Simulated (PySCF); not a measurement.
## NMR shielding calculation, with input and output: C₅H₁₀N₂Si

System: C₅H₁₀N₂Si.
Method: GIAO PBE0/6-311G** NMR shielding, non-relativistic, gas phase (PySCF 2.14.0).

The geometry comes from this level: GFN2-xTB. It belongs to a series of runs on one base structure; here: PBE0/6-311G**; guess atom; aux def2-qzvpp-jkfit. Figures and captions count atoms from 1; the log counts them from 0 in places.

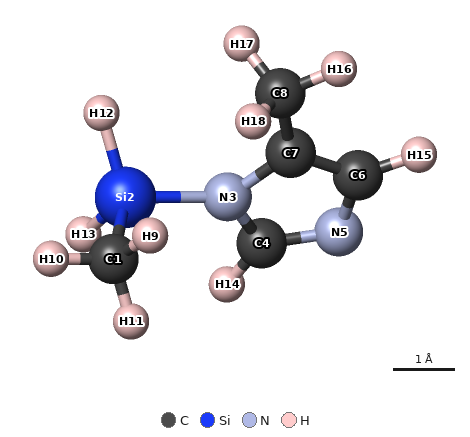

**Figure 1.** The structure (ball-and-stick view, seen at a tilt; atoms are numbered from 1 in the order of the input).

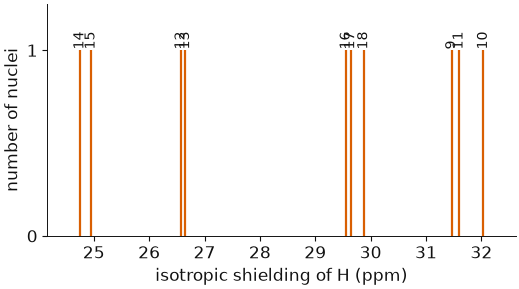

**Figure 2.** Isotropic shieldings of the hydrogen nuclei in this fixed geometry, labelled by atom number; shielding grows to the right, so chemical shift grows to the left. The least shielded is H14 (24.7 ppm), the most shielded H10 (32.0 ppm).

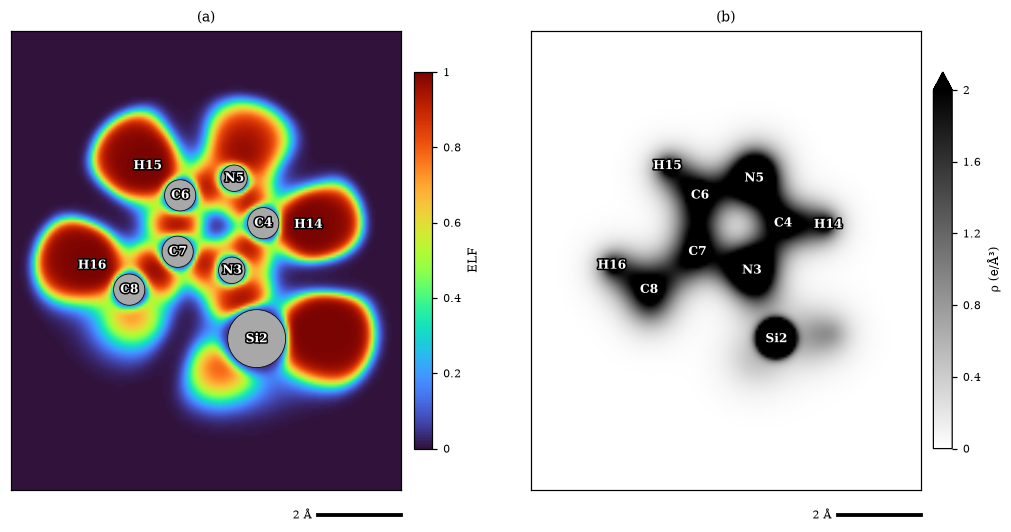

**Figure 3.** (a) ELF; (b) total electron density on the plane of atoms N3, C7 and C6. Grey discs, where drawn, cover atomic cores. Atoms in the plane: Si, N, C and H. C–C (1.36 Å): ρ at the midpoint is about 2.2 e/Å³; the ELF peaks at about 0.95 between the atoms (localised, shared-pair bonding). C–N (1.37 Å): ρ is about 2.3 e/Å³ halfway; the ELF peaks at about 0.90 between the atoms (a shared electron pair).

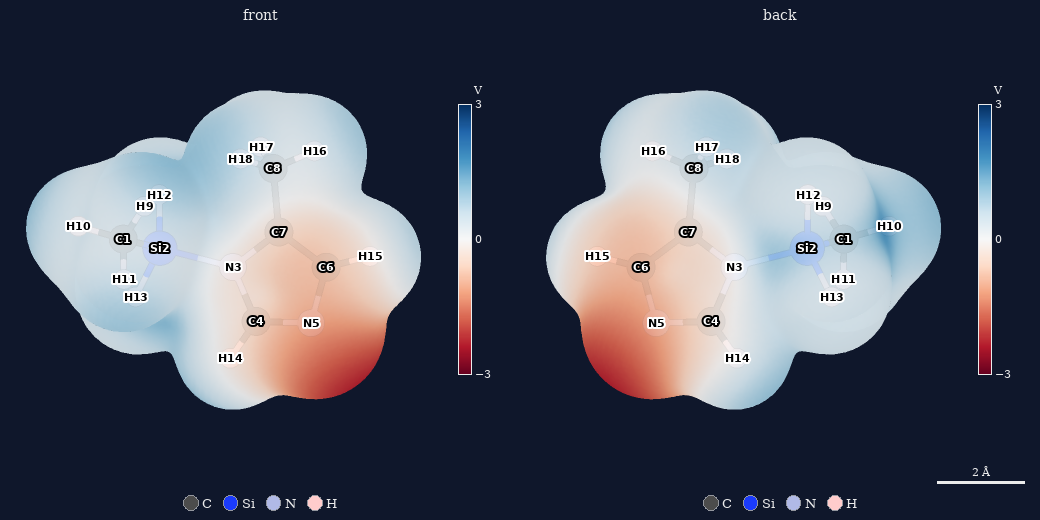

**Figure 4.** The electrostatic potential painted on the density surface at 0.002 e/bohr³, seen at a tilt and from behind; red is negative and blue positive. A positive charge is drawn to the negative regions and a negative charge to the positive ones. Its dipole moment is 4.05 D.

The input that produced these results follows, with the program's output.

Input:
```
{"job": {"kind": "nmr", "xc": "PBE0", "basis": "6-311G**", "pop": false, "scf": {"guess": "atom", "aux": "def2-qzvpp-jkfit"}}, "charge": 0, "multiplicity": 1}
C      2.364469    -0.341936     0.760202
Si     1.275026    -0.671607    -0.757074
N     -0.148926     0.352097    -0.682938
C     -0.345254     1.514269    -1.376214
N     -1.475906     2.084793    -1.109917
C     -2.080724     1.274940    -0.191695
C     -1.285244     0.204683     0.087667
C     -1.500076    -0.946319     1.000521
H      1.833434    -0.521119     1.691598
H      3.239231    -0.984822     0.754045
H      2.712087     0.688205     0.777565
H      0.802660    -2.057349    -0.806727
H      1.940412    -0.283310    -2.000507
H      0.382364     1.892422    -2.065563
H     -3.045435     1.520489     0.206050
H     -2.436246    -0.811537     1.535975
H     -1.550062    -1.880093     0.440375
H     -0.690567    -1.027489     1.724980
```

The first line tells a small driver script what to run in PySCF; the rest is the geometry in Å.

Launch command:
```bash
OMP_NUM_THREADS=1 python <driver script> task.json out
```

Output:
```
final grid: 143672 points
cycle   1  E = -594.7733562846  dE =  2.733e+00  |g| = 1.274e+00  |ddm| = 3.600e+00
cycle   2  E = -594.6179053820  dE =  1.555e-01  |g| = 1.477e+00  |ddm| = 2.460e+00
cycle   3  E = -595.1605279406  dE = -5.426e-01  |g| = 2.103e-01  |ddm| = 1.620e+00
cycle   4  E = -595.1682998630  dE = -7.772e-03  |g| = 9.754e-02  |ddm| = 2.008e-01
cycle   5  E = -595.1701621050  dE = -1.862e-03  |g| = 3.436e-02  |ddm| = 8.381e-02
cycle   6  E = -595.1703947678  dE = -2.327e-04  |g| = 1.082e-02  |ddm| = 2.934e-02
cycle   7  E = -595.1704204531  dE = -2.569e-05  |g| = 2.367e-03  |ddm| = 9.273e-03
cycle   8  E = -595.1704217134  dE = -1.260e-06  |g| = 6.938e-04  |ddm| = 2.298e-03
cycle   9  E = -595.1704218191  dE = -1.057e-07  |g| = 2.705e-04  |ddm| = 8.238e-04
cycle  10  E = -595.1704218358  dE = -1.675e-08  |g| = 6.343e-05  |ddm| = 2.345e-04
cycle  11  E = -595.1704218366  dE = -8.451e-10  |g| = 2.252e-05  |ddm| = 6.008e-05
converged SCF energy = -595.1704218366

GIAO shielding tensors (ppm)
atom      isotropic    diamagn.    paramagn.     s11        s22        s33       span
  0 C      191.654     251.630     -59.976    182.028    192.394    200.539     18.512
  1 Si     384.267     881.366    -497.099    347.001    395.369    410.431     63.430
  2 N       86.231     327.423    -241.192     -9.470     78.369    189.795    199.265
  3 C       48.348     255.142    -206.793    -28.209     68.501    104.753    132.962
  4 N      -38.540     333.885    -372.426   -257.382    -99.800    241.561    498.943
  5 C       55.931     259.504    -203.573    -19.356     66.649    120.499    139.855
  6 C       57.641     256.202    -198.561    -23.689     61.841    134.771    158.461
  7 C      177.222     246.212     -68.990    167.078    174.235    190.354     23.276
  8 H       31.462      31.967      -0.505     26.313     30.805     37.267     10.954
  9 H       32.035      29.471       2.564     28.009     28.089     40.005     11.996
 10 H       31.594      31.046       0.548     27.251     29.511     38.020     10.769
 11 H       26.571      30.959      -4.387     22.949     25.866     30.899      7.950
 12 H       26.656      30.672      -4.016     22.743     25.643     31.582      8.839
 13 H       24.746      31.533      -6.787     20.686     25.236     28.315      7.629
 14 H       24.948      32.543      -7.595     22.092     24.617     28.135      6.043
 15 H       29.555      30.121      -0.567     24.395     28.631     35.637     11.242
 16 H       29.637      30.393      -0.756     25.158     28.207     35.545     10.387
 17 H       29.873      31.546      -1.674     24.413     29.961     35.244     10.831
```

Results in brief:

- outcome: converged
- total energy: −595.170422 hartree
- HOMO: −6.24 eV
- LUMO: 0.42 eV
- dipole moment: 4.05 D
- isotropic shielding, C: 48.3 to 191.7 ppm
- isotropic shielding, Si: 384.3 ppm
- isotropic shielding, N: −38.5 to 86.2 ppm
- isotropic shielding, H: 24.7 to 32.0 ppm
- hardware: 1 CPU thread, shared host
- wall time: 38 s
- peak memory: 0.82 GiB

Notes:

Settings chosen away from the usual ones: PBE0/6-311G**; guess atom; aux def2-qzvpp-jkfit.

Hardware: one thread of Arm Neoverse V1. The machine was shared with other jobs.
